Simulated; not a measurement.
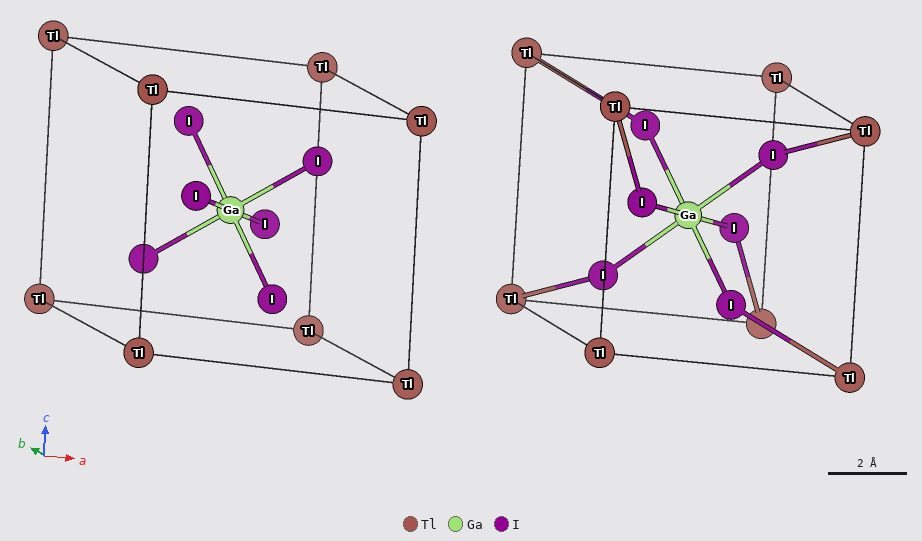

Two geometries of crystalline TlGaI$_{6}$ (built on the KCrF6-148 type type), drawn at one scale. One is the start of a relaxation, the other its converged end. Style: ball-and-stick. Shown: the cell of the calculation, slightly off an axis.

All numbers below come from DFT, PBEsol, plane waves, PAW. (plane-wave cutoff 420 eV; k-point mesh 4 × 4 × 4; occupations fermi dirac; smearing width 0.03 eV; no spin polarisation; cell and atoms relaxed; force threshold 0.01 eV/Å; at most 120 steps)

Question: Which one is relaxed?

Answer: The right one is the relaxed one. The largest moves relative to the cell, 0.38 Å, are those of I atoms. Tl and Ga stay in place. The volume changes by −18.5 %, with a = b = c 7.169 → 6.669 Å (−7.0 %), α 98.0° → 96.5°, β 98.0° → 96.5°, γ 98.0° → 96.5°. Among the contacts that change: I–I 4.151 → 3.573 Å, I–Tl 4.131 → 3.573 Å, Ga–I 2.631 → 2.751 Å. Bond angles that change, for instance: I–Ga–I 89.9° → 86.3°, I–Ga–I 90.1° → 93.7°. The space group (tolerance 0.01 Å) goes from R-3 (No. 148) to R-3m (No. 166). The energy falls by 139 meV per atom in 5 accepted moves (7 points after the start). Largest force component: 0.74 eV/Å at the start, 0.0015 eV/Å at the end. Pressure: 0.44 GPa at the start and −0.01 GPa at the end. The line search rejected the trial step at point 5 of the run. The SCF was repeated once at an unchanged geometry on a basis and grid sized afresh for the cell, which shifted the energy by 1.0 meV per atom at most. The run took 120 s on 4 threads of Intel(R) Xeon(R) Processor @ 2.50GHz (Skylake/Cascade Lake), with other jobs on the host, peak memory 1.1 GiB.

Limits of the set-up: layers or molecules are held without a dispersion correction, so their spacing is unreliable.
